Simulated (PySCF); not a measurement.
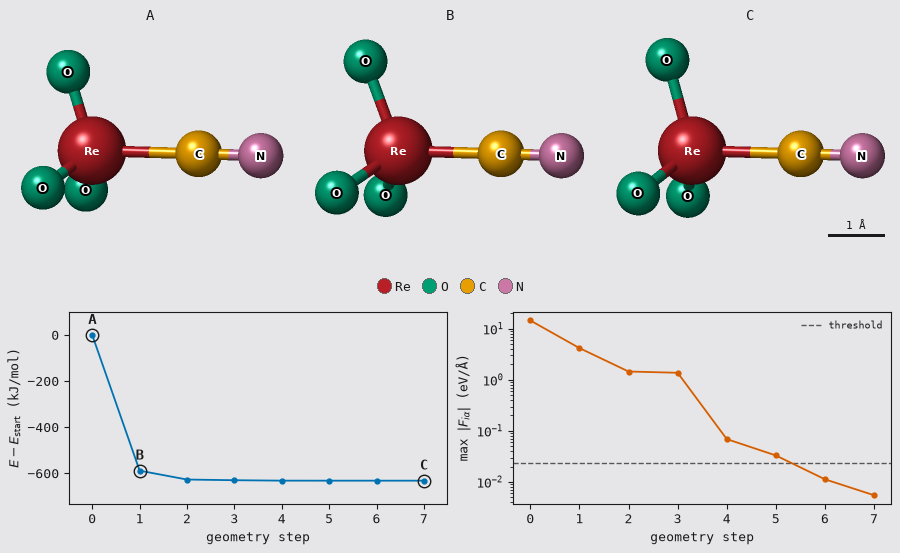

Frames of a relaxation of ReCNO$_{3}$, marked on the history of the run. The picture is a ball-and-stick view, seen at a tilt.

Level of theory: PySCF, RKS PBE0, Re def2-SVP with ECP60, O def2-SVP, C def2-SVP, N def2-SVP; non-relativistic Hamiltonian with scalar-relativistic core potentials; density fitting. Settings: symmetry kept (C3v).

> What happens along the run?

The energy falls by 631.4 kJ/mol in 7 geometry steps. Largest force component: 15 eV/Å at the start, 0.0055 eV/Å at the end. The largest moves after the best rigid fit, 0.21 Å, are those of O atoms. Largest moves by element: O 0.21 Å, C 0.04 Å, N 0.03 Å. Re stays in place. Some distances before and after: O–Re 1.480 → 1.691 Å, C–Re 2.014 → 2.049 Å, C–N 1.170 → 1.162 Å. From step 0 to 1: O atoms move most (0.19 Å), energy −588.0 kJ/mol. From step 1 to 7: the Re atom moves most (0.12 Å), energy −43.4 kJ/mol.

Timing: the PySCF run behind this (6 atoms in its input) took 1.8 min (wall time) on 2 threads of AMD EPYC (Zen 3). The host was shared with other jobs.
